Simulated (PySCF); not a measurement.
# Run report: SiHF, NMR shielding calculation

The run: NMR shielding calculation of SiHF, SMILES F[SiH]. Method and program: GIAO PBE0/pcSseg-1 NMR shielding, non-relativistic, IEF-PCM cyclohexane (PySCF 2.14.0).

The geometry comes from this level: PBE0-D3(BJ)/def2-SVP. It belongs to a series of runs on one base structure; here: solvent cyclohexane. Figures and captions count atoms from 1; the log counts them from 0 in places.

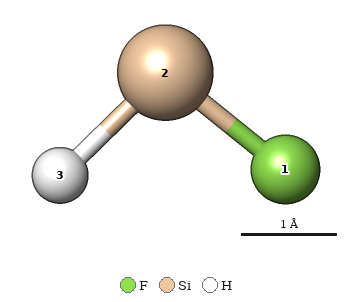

**Figure 1.** The structure (ball-and-stick view, seen on its broad side; atoms are numbered from 1 in the order of the input). Bond lengths as drawn: F–Si 1.64 Å and H–Si 1.55 Å.

## The input
```
{"job": {"kind": "nmr", "xc": "PBE0", "basis": "pcSseg-1", "solvent": "cyclohexane", "pop": false}, "charge": 0, "multiplicity": 1}
F      1.225339    -0.317112     0.000958
Si    -0.063664     0.689692    -0.014494
H     -1.155664    -0.407519    -0.005644
```

The first line tells a small driver script what to run in PySCF; the rest is the geometry in Å.

Hardware: 1 CPU thread, shared host.

Command:
```bash
OMP_NUM_THREADS=1 python <driver script> task.json out
```

## The program's output
```
coarse grid: 3336 points
cycle   1  E = -389.6203009168  dE = -3.204e-02  |g| = 5.406e-01  |ddm| = 1.538e+00
cycle   2  E = -389.5133019465  dE =  1.070e-01  |g| = 9.937e-01  |ddm| = 8.300e-01
cycle   3  E = -389.6701118284  dE = -1.568e-01  |g| = 2.927e-02  |ddm| = 5.227e-01
cycle   4  E = -389.6702898051  dE = -1.780e-04  |g| = 9.983e-03  |ddm| = 5.411e-02
cycle   5  E = -389.6703073883  dE = -1.758e-05  |g| = 1.009e-03  |ddm| = 1.446e-02
cycle   6  E = -389.6703076221  dE = -2.338e-07  |g| = 1.163e-04  |ddm| = 1.018e-03
final grid: 28904 points
cycle   7  E = -389.6865915532  dE = -5.885e-06  |g| = 1.043e-03  |ddm| = 4.047e-03
cycle   8  E = -389.6865915686  dE = -1.542e-08  |g| = 7.268e-04  |ddm| = 5.738e-04
cycle   9  E = -389.6865916157  dE = -4.707e-08  |g| = 3.561e-04  |ddm| = 4.912e-04
cycle  10  E = -389.6865916339  dE = -1.826e-08  |g| = 1.646e-05  |ddm| = 1.665e-04
cycle  11  E = -389.6865916340  dE = -4.280e-11  |g| = 3.594e-06  |ddm| = 1.870e-05
```

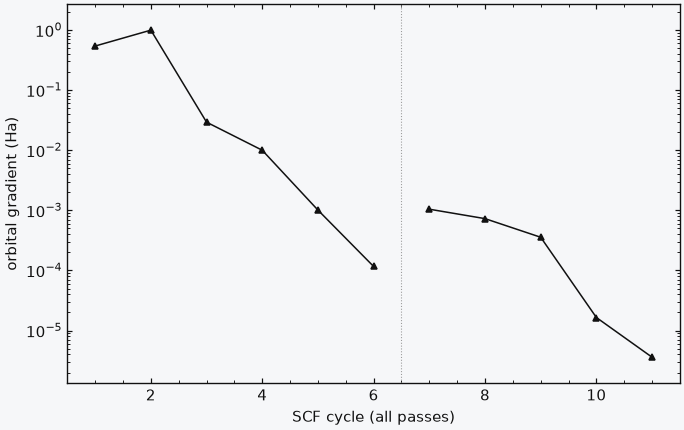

**Figure 2.** Convergence of the self-consistent field: orbital gradient against the SCF cycle. The dotted line marks the change from a coarse to the final integration grid. The first 6 cycles use a coarse grid, the final grid takes over at cycle 7, and the field converges after 11 cycles in all.

```
converged SCF energy = -389.6865916340

GIAO shielding tensors (ppm)
atom      isotropic    diamagn.    paramagn.     s11        s22        s33       span
  0 F       38.464     472.414    -433.950   -404.616     -5.683    525.691    930.306
  1 Si    -131.524     873.705   -1005.229   -972.361    165.147    412.642   1385.003
  2 H       22.015      28.230      -6.215     16.069     20.578     29.398     13.329
```

## Results in brief

| quantity | value |
| --- | --- |
| outcome | converged |
| total energy | −389.686592 hartree |
| HOMO | −6.98 eV |
| LUMO | −2.63 eV |
| dipole moment | 1.25 D |
| isotropic shielding, F | 38.5 ppm |
| isotropic shielding, Si | −131.5 ppm |
| isotropic shielding, H | 22.0 ppm |
| wall time | 1.6 s |
| peak memory | 0.28 GiB |

Hardware used: one thread of Intel Xeon at 2.5 GHz. The machine was shared with other jobs.
